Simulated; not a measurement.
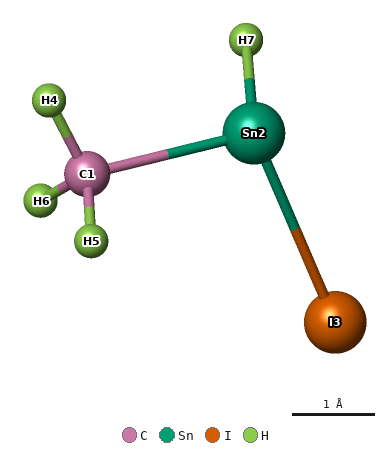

This is the input geometry for a relaxation of CH$_{4}$ISn (multiplicity 2). A ball-and-stick model, seen at a tilt.

The start comes from PBE-D4/def2-SVP.

Method: UKS PBE0-D4/def2-TZVP.

Input file:
```yaml
crystal:
  periodic: [false, false, false]
  atoms:
    - {symbol: C, position_ang: [-0.762190, 0.691519, -0.115674]}
    - {symbol: Sn, position_ang: [1.247417, -0.117257, 0.276235]}
    - {symbol: I, position_ang: [0.841935, -2.496924, 1.599771]}
    - {symbol: H, position_ang: [-0.670127, 1.647103, -0.666964]}
    - {symbol: H, position_ang: [-1.287733, 0.850182, 0.843416]}
    - {symbol: H, position_ang: [-1.301024, -0.056570, -0.729584]}
    - {symbol: H, position_ang: [1.992921, -0.585953, -1.252899]}
basis:
  gaussian: {orbitals: def2-TZVP}
magnetization: {spin_polarized: true, initial_magnetization: 1}
hamiltonian: {xc: pbe0, dispersion: d4}
relax: {f_tol: 0.005, max_steps: 150}
```

Question: Predict the outcome.

Answer: I3 moves most after the best rigid fit: 0.046 Å. Largest moves by element: I 0.046 Å, Sn 0.037 Å, H 0.033 Å, C 0.019 Å. Some distances before and after: Sn2–I3 2.753 → 2.707 Å, C1–Sn2 2.201 → 2.157 Å, Sn2–H7 1.765 → 1.731 Å, C1–H4 1.107 → 1.090 Å. The energy falls by 0.95 kcal/mol in 5 geometry steps. Largest force component: 0.49 eV/Å at the start, 0.0031 eV/Å at the end. The run took roughly 100 core-seconds on a shared host.

The structure at the end:

```xyz
7

C    -0.7493    0.6782   -0.1140
Sn    1.2161   -0.1278    0.2598
I     0.8277   -2.4614    1.5749
H    -0.6613    1.6151   -0.6640
H    -1.2592    0.8461    0.8326
H    -1.3001   -0.0528   -0.7076
H     1.9873   -0.5652   -1.2274
```
